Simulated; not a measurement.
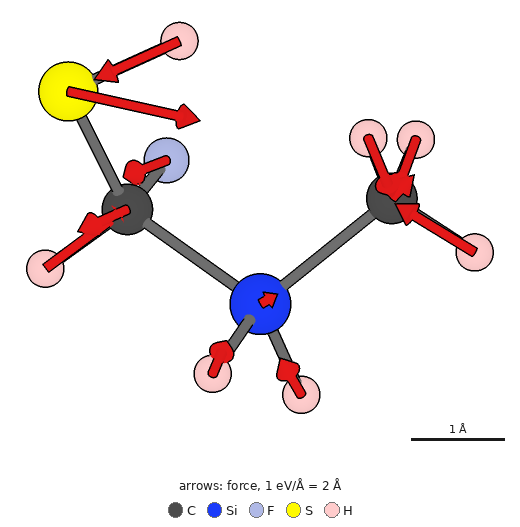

Starting geometry of C2H7FSSi with the computed forces as red arrows. The picture is a ball-and-stick view, seen at a tilt.

The start comes from PBE-D4/def2-SVP.

Computed with RKS PBE0-D4/def2-TZVP. Set-up: force threshold 0.005 eV/Å; at most 150 steps.

**Is this structure relaxed? If not, where do the atoms go?**

It isn't relaxed: the largest force vector, on the S atom, is 0.81 eV/Å. The final displacements follow the starting forces only in part (cosine between the two patterns 0.54). Over 5 geometry steps the energy falls by 5.20 kJ/mol. The largest force component goes from 0.6 to 0.0025 eV/Å. The atom that moves furthest after the best rigid fit is an H atom (0.060 Å). By element the largest moves are H 0.060 Å, S 0.039 Å, F 0.037 Å, Si 0.028 Å, C 0.007 Å. Near-neighbour distances that change, for instance: C–S 1.822 → 1.790 Å, H–S 1.364 → 1.343 Å, C–Si 1.886 → 1.866 Å, C–H 1.114 → 1.095 Å.

Cost: a run of the PBE0-D4/def2-TZVP relaxation behind this (12 atoms in its input) took 15 s of wall time on 4 threads of Intel Xeon Platinum 8559C. Command: `dft run in.yaml --threads 4 --pin off --events-out ev --progress --plain --max-ram 10444MiB`. The host was shared, so the time is rough. The program was a development build.
